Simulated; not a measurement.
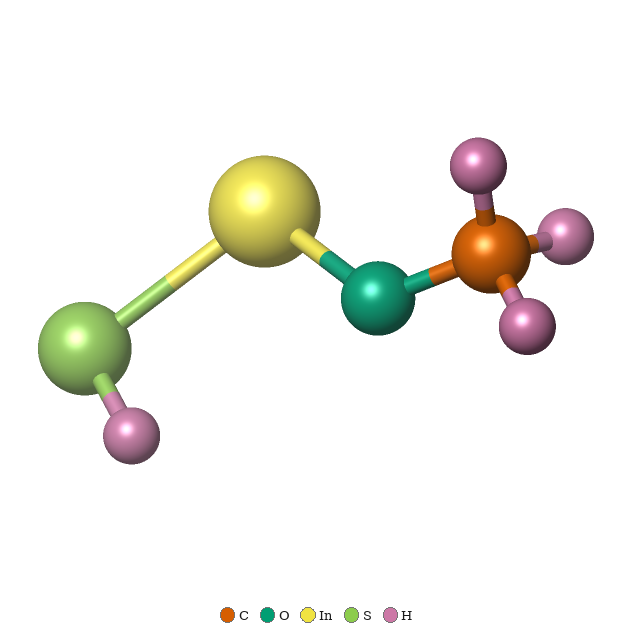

The structure as it stands in the input.

Input:

```yaml
crystal:
  periodic: [false, false, false]
  atoms:
    - {symbol: C, position_ang: [0.651417, 1.405027, -0.080954]}
    - {symbol: O, position_ang: [0.251856, 0.071139, 0.034855]}
    - {symbol: In, position_ang: [-1.591160, -0.701340, -0.183101]}
    - {symbol: S, position_ang: [-1.499976, -3.105884, 0.168163]}
    - {symbol: H, position_ang: [0.469719, 1.819089, -1.081639]}
    - {symbol: H, position_ang: [0.162126, 2.061602, 0.650722]}
    - {symbol: H, position_ang: [1.731128, 1.458013, 0.103338]}
    - {symbol: H, position_ang: [-0.175110, -3.007637, 0.388615]}
basis:
  gaussian: {orbitals: def2-SVP}
magnetization: {spin_polarized: true, initial_magnetization: 1}
hamiltonian: {xc: {name: r2SCAN}}
md: {timestep: 0.5 fs, n_steps: 20, ensemble: nvt_langevin, temperature: 1500, initial_velocities: maxwell_boltzmann, friction: 0.01, seed: 241}
```

Command:

```sh
dft run in.yaml --threads 4 --pin off --events-out ev --progress --plain --max-ram 10444MiB
```

What the program printed (its end):

```
mean field -19151.80798861 eV, -703.8159620198 hartree, gradient 1.3e-5 eV, S^2 0.754815; 0 other end points of the search recorded, 0 dependent functions left out
the calculation of the forces begins
reference -19151.80800559 eV, -703.8159626436 hartree; 28, 27 occupied and 64, 65 virtual orbitals, 1054 factors
1054 factors; their error is unknown
mean field -19151.80798861 eV, -703.8159620198 hartree, gradient 1.3e-5 eV, S^2 0.754815; 2 other end points of the search recorded, 0 dependent functions left out
the calculation of the forces begins
reference -19151.80800559 eV, -703.8159626436 hartree; 28, 27 occupied and 64, 65 virtual orbitals, 1054 factors
md step    20: t =    10.00 fs  T =   979.6 K  F+E_penalty+E_count = -19151.80798861 eV  E_kin = 1.013030 eV  (49 SCF iters)
Total energy: -19151.80800559 eV, -703.8159626436 hartree
Atom 0 at     0.542236     1.321775    -0.176504 Å, force     2.315100     0.443720     0.932973 eV/Å
Atom 1 at     0.173403     0.052680     0.195566 Å, force     0.994997    -0.118670    -0.579036 eV/Å
Atom 2 at    -1.586336    -0.696347    -0.181302 Å, force    -1.485884    -0.751878    -0.263032 eV/Å
Atom 3 at    -1.451372    -3.108410     0.147774 Å, force     2.661455    -0.828750    -0.055202 eV/Å
Atom 4 at     0.400949     1.768323    -1.150843 Å, force    -0.899227    -0.459017    -1.214259 eV/Å
Atom 5 at     0.170896     2.012727     0.538065 Å, force    -0.660534     1.388501     0.961341 eV/Å
Atom 6 at     1.648837     1.426183    -0.078466 Å, force    -0.046316    -0.241758     0.135335 eV/Å
Atom 7 at     0.068928    -3.271558     0.112051 Å, force    -2.879591     0.567852     0.081880 eV/Å
Dipole moment:    -0.026436     0.453783    -0.177513 e Å
```

The calculation finished and met its thresholds.

Time and hardware: a run of the calculation behind this (8 atoms in its input) took 20 s on 4 threads of AMD EPYC 9R45. The host was shared, so the time is rough. The program was a development build.
